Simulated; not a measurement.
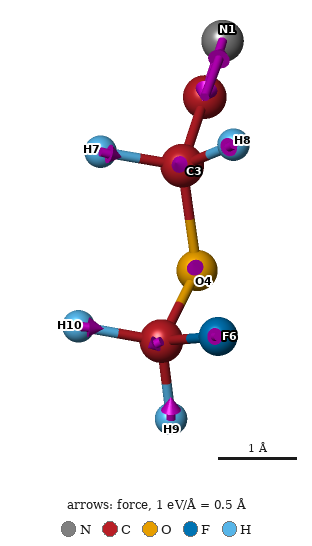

Starting geometry of C$_{3}$H$_{4}$FNO with the computed forces as purple arrows. Style: ball-and-stick. Shown from a free direction.

The start comes from PBE-D4/def2-SVP.

All numbers below come from RKS PBE0-D4/def2-TZVP.

The input:
```yaml
crystal:
  periodic: [false, false, false]
  atoms:
    - {symbol: N, position_ang: [-1.974641, -1.752471, 1.917764]}
    - {symbol: C, position_ang: [-1.434823, -1.037658, 1.165257]}
    - {symbol: C, position_ang: [-0.780371, -0.131948, 0.218076]}
    - {symbol: O, position_ang: [0.596247, -0.467695, 0.109127]}
    - {symbol: C, position_ang: [1.334116, 0.467717, -0.592795]}
    - {symbol: F, position_ang: [0.951973, 0.521871, -1.922335]}
    - {symbol: H, position_ang: [-0.913532, 0.917902, 0.580770]}
    - {symbol: H, position_ang: [-1.293371, -0.205695, -0.768178]}
    - {symbol: H, position_ang: [2.392661, 0.139374, -0.531707]}
    - {symbol: H, position_ang: [1.204942, 1.497503, -0.173080]}
basis:
  gaussian: {orbitals: def2-TZVP}
hamiltonian: {xc: pbe0, dispersion: d4}
relax: {f_tol: 0.005, max_steps: 150}
```

Command:
```bash
dft run in.yaml --threads 4 --pin off --events-out ev --progress --plain --max-ram 10444MiB
```

What follows when this structure is relaxed?

Answer. It isn't relaxed: the largest force vector, on N1, is 2.55 eV/Å. The final displacements follow the starting forces only in part (cosine between the two patterns 0.47). N1 moves most after the best rigid fit: 0.039 Å. Largest moves by element: N 0.039 Å, H 0.035 Å, C 0.019 Å, F 0.018 Å, O 0.016 Å. Near-neighbour distances that change, for instance: N1–C2 1.170 → 1.148 Å, C3–H7 1.119 → 1.099 Å, C5–H9 1.110 → 1.090 Å, C3–H8 1.114 → 1.095 Å. Over 6 geometry steps the energy falls by 6.44 kJ/mol. The largest force component goes from 1.6 to 0.0015 eV/Å. The run took 20 s on 4 threads of Arm Neoverse V2, with other jobs on the host.
